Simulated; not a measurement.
**Cl3HOSi: density, localisation and related maps**

Input

```
crystal:
  periodic: [false, false, false]
  atoms:
    - { symbol: Si, position_ang: [0.646148, 0.275576, 0.657819] }
    - { symbol: Cl, position_ang: [-1.758808, -0.546662, -1.636004] }
    - { symbol: O, position_ang: [0.968888, -1.130765, 0.146051] }
    - { symbol: H, position_ang: [-0.739214, -1.317933, -1.33093] }
    - { symbol: Cl, position_ang: [1.32852, 2.006392, -0.143467] }
    - { symbol: Cl, position_ang: [-0.445435, 0.713592, 2.306532] }
basis:
  gaussian: { orbitals: def2-SVP }
hamiltonian:
  xc: r2scan
  dispersion: d4
relax:
  f_tol: 0.03
  max_steps: 50
output:
  orbitals: {}
```

Run with:

```sh
dft run input.yaml --threads 2 --pin off --max-ram 3072MiB --backend cpu --events-out ev --progress --plain --runs-dir out
```

The fields are those of the run's last geometry, not of the input's.

Theory: RKS r2SCAN-D4/def2-SVP.

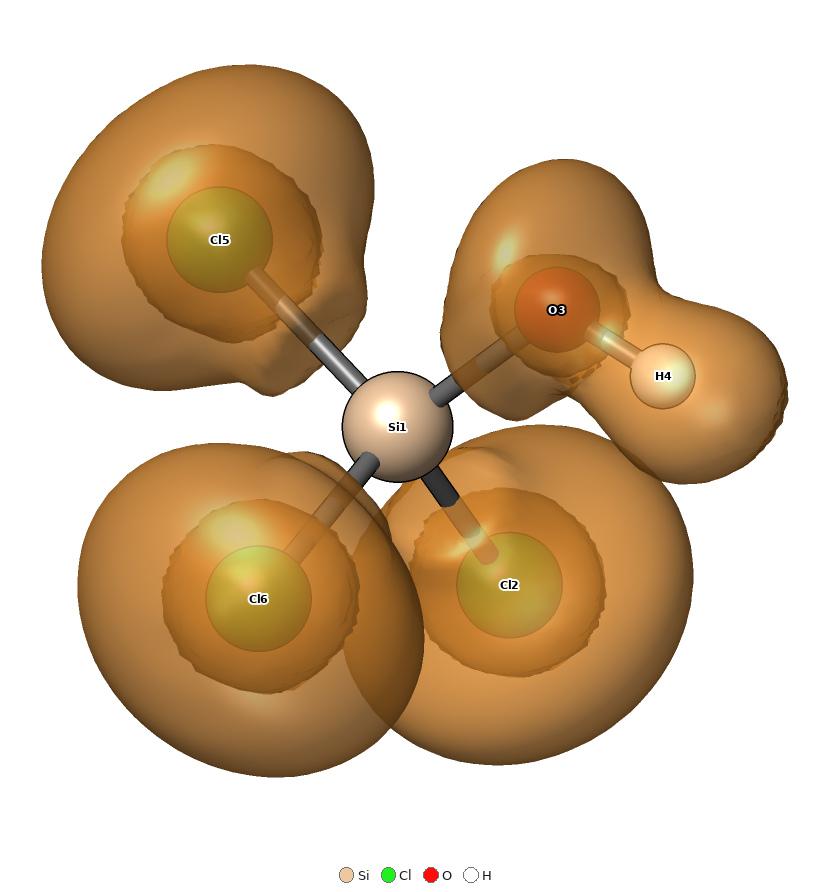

Figure 1. Isosurface of the ELF at 0.75 (orange), seen at a tilt. Core shells and regions of very low density are left out.

Describe the localisation domains.

The surface consists of three regions on Cl in which the atom's valence shell and bonds are merged and one joined region spread over several atoms (H, O), in which their bonds and any lone pairs are merged. Along the contacts the grid gives the following. Si–O (1.64 Å): the ELF peaks at about 0.90 between the atoms: a polar covalent bond. Si–Cl (2.03 Å): the ELF peaks at about 0.90 between the atoms (a polar covalent bond).

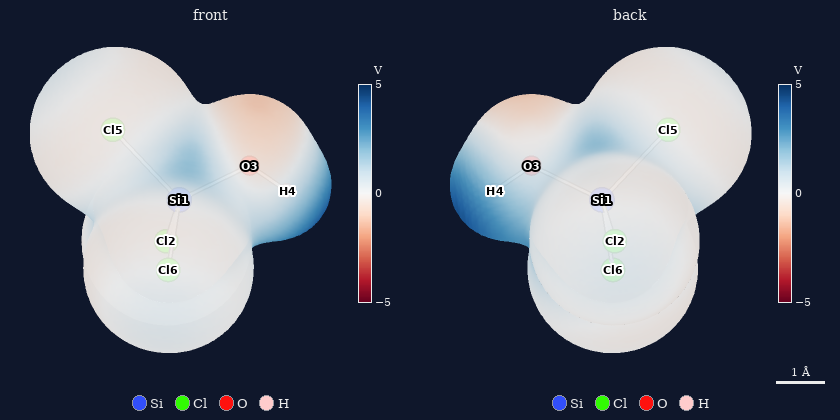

Figure 2. The molecular electrostatic potential painted on the density surface at 0.004 e/bohr³, seen from the front and from behind; red is negative and blue positive.

Where is the surface potential most negative and most positive?

The most negative region (about −1.1 V) lies over O3, the most positive (about +4.1 V) over H4. Cl2 shows a σ-hole: about +0.4 V at the tip opposite its bond, against about 0.0 V on its flanks. Cl5 shows a σ-hole: about +0.4 V at the tip opposite its bond, against about −0.2 V on its flanks. Cl6 shows a σ-hole: about +0.4 V at the tip opposite its bond, against about −0.1 V on its flanks. O3 is a likely acceptor of a hydrogen bond.

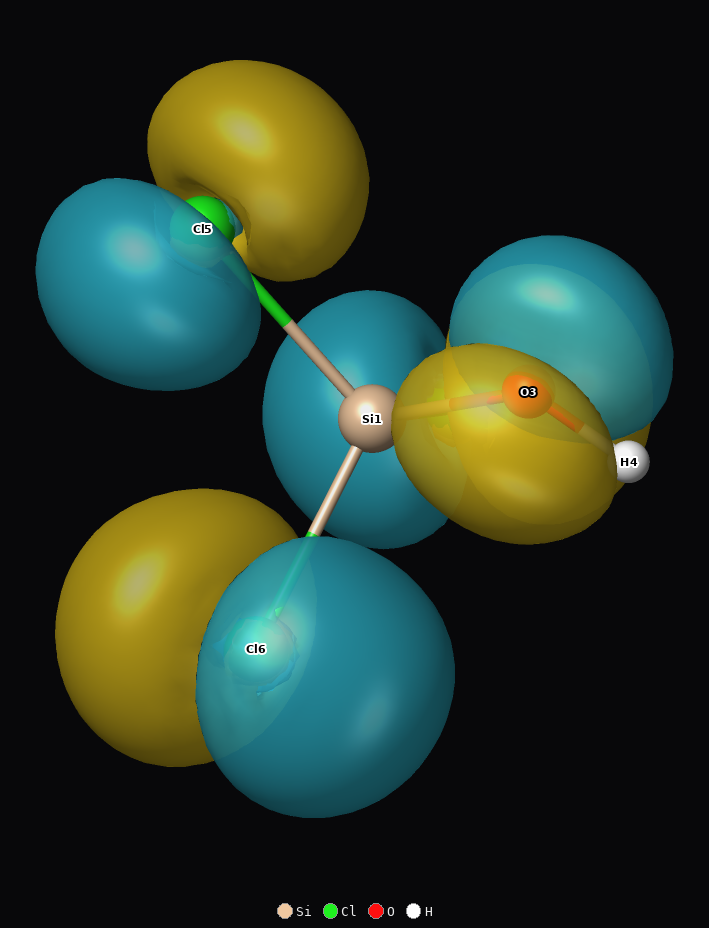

Figure 3. The HOMO−1 at ±0.08 Å⁻³ᐟ² (yellow and cyan are the two phases), seen at a tilt.

What is the character of this orbital?

By Hirshfeld shares it lies mainly on Cl6 (about 35 %), O3 (about 20 %), Cl2 (about 20 %) and Cl5 (about 15 %); largely a combination of lone pairs on Cl6, O3, Cl2 and Cl5. Its energy is −8.23 eV.

Cost: the r2SCAN-D4/def2-SVP relaxation behind this (6 atoms in its input) took 60 s of wall time on 2 threads of Intel Xeon Platinum 8488C (Sapphire Rapids), with a peak memory of 0.17 GiB. The host was shared with other jobs. The program was a development build.
